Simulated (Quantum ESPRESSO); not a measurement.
# Voltage at the next charge: Ti2NO2 MXene, 1 layer against an electrode

**Set-up.** Quantum ESPRESSO 7.5, PBEsol, GBRV ultrasoft; ESM with bc3, a metal electrode 7.15 Å above the top atoms; cell area 7.787 Å²; ions fixed. V is the potential energy of an electron at the electrode over the slab's Fermi level, divided by e, so that it equals the work function at zero charge; positive charge removes electrons.

```
charge (e a cell)  V (V)
                0  5.808
           0.0119  7.639
           0.0238  9.473
```

One more run was made and is withheld. What is V at a charge of 0.0477 e, and what capacitance do the rows imply?

**Worked estimate.** The last two rows give dV/dq = (9.473 − 7.639)/(0.0238 − 0.0119) = 154.1 V/e, so C = 1602/(7.787 × 154.1) = 1.33 µF/cm², an effective gap of 8.854/1.33 = 6.63 Å. At constant C, V = 9.473 + 154.1 × 0.0239 = 13.16 V.

**The withheld run.** V = 13.171 V; the estimate misses by −0.01 V, 0.4 % of the step. Over the three intervals C goes 1.34, 1.33 and 1.33 µF/cm².

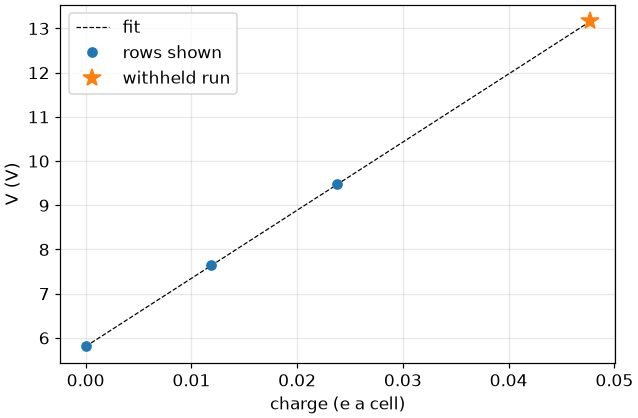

The rows shown, the fit and the withheld run.

Caveats: Vacuum fills the gap; a dielectric or electrolyte would change C. The slab is thin.

Wall times in the study that this comes from, which may hold more runs than are used here (Quantum ESPRESSO's pw.x, SCF, PBEsol, Ti2NO2, 5 atoms, k-mesh 24×24×1, cutoff 40 Ry): 4 runs, 2 to 2.9 min each, on 4 MPI ranks of Arm Neoverse V1, shared host.

[Logs are printed without paths, hosts, clocks, repeated set-up lines and the standing remarks that a program may print on its own settings, such as how far it seeks lower states.]
